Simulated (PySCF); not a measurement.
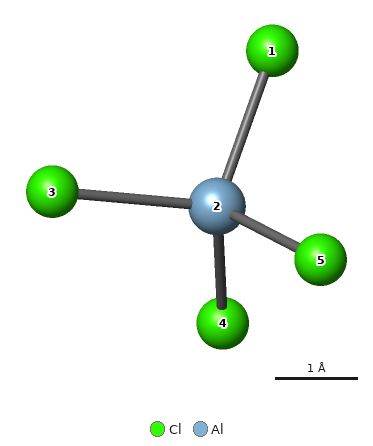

Figure 1. The structure as given in the input (ball-and-stick view, seen at a tilt; atoms are numbered from 1 in the order of the input). Sticks mark near contacts. Bond lengths as drawn: Al–Cl 2.16 Å.

## Excited-state calculation, with input and output: AlCl4 (charge −1)

AlCl4, charge −1, computed with TDDFT (TPSSh)/def2-SVP, RKS (PySCF 2.14.0).

The geometry comes from this level: PBE0-D4/def2-TZVPD.

The program's output
```
converged SCF energy = -2083.04195409778
total energy: -2083.04195410 hartree
Excitation energies (eV)
[8.05727169 8.05729942 8.05734237]

** Singlet excitation energies and oscillator strengths **
state   eV      nm      f
  1    8.0573    153.9   0.00000
  2    8.0573    153.9   0.00000
  3    8.0573    153.9   0.00000
```

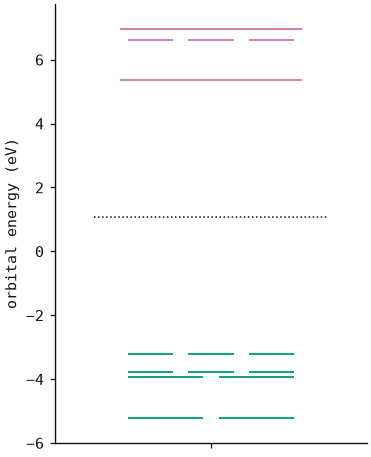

Figure 2. Orbital energies near the frontier; the dotted line parts filled from empty levels, and levels within 0.02 eV of each other stand side by side. Highest filled −3.22 eV, lowest empty 5.37 eV, 8.59 eV apart.

The run was set up as follows.

Input file (calc.py)
```python
# [Cl][Al-]([Cl])([Cl])[Cl]
from pyscf import gto, dft, tdscf

mol = gto.M(
    atom='''
Cl      -0.994100      -0.096200       1.909900
Al       0.000000       0.000000       0.000000
Cl       1.675400      -1.355800      -0.006900
Cl      -1.381400      -0.557100      -1.557800
Cl       0.700000       2.009000      -0.345200
''',
    max_memory=1860,
    basis='def2-svp',
    spin=0,
    verbose=3,
    charge=-1,
)

mf = dft.RKS(mol, xc='tpssh')
mf.conv_tol = 1e-10
mf.grids.level = 6
mf.kernel()
if not mf.converged:
    mf = mf.newton().run(mf.mo_coeff, mf.mo_occ)

etot = mf.e_tot
print(f'total energy: {etot:.8f} hartree')

td = tdscf.TDDFT(mf)
td.nstates = 3
td.kernel()
td.analyze()
roots = td.e * 27.211386
osc = td.oscillator_strength()
print('state   eV      nm      f')
for i, (w, f) in enumerate(zip(roots, osc), 1):
    print('%3d %9.4f %8.1f %9.5f' % (i, w, 1239.842 / w, f))
```

Launched with:
```bash
OMP_NUM_THREADS=1 python calc.py
```

Summary

```tsv
quantity	value
outcome	converged
total energy	−2083.041954 hartree
basis functions	90
HOMO	−3.22 eV
LUMO	5.37 eV
lowest excitation	8.06 eV
hardware	1 thread of Arm Neoverse V1, 24 GiB of memory available, shared host
wall time	15 min
peak memory	0.97 GiB
```

Notes

Also noted for this run: dipole of an ion depends on the origin.
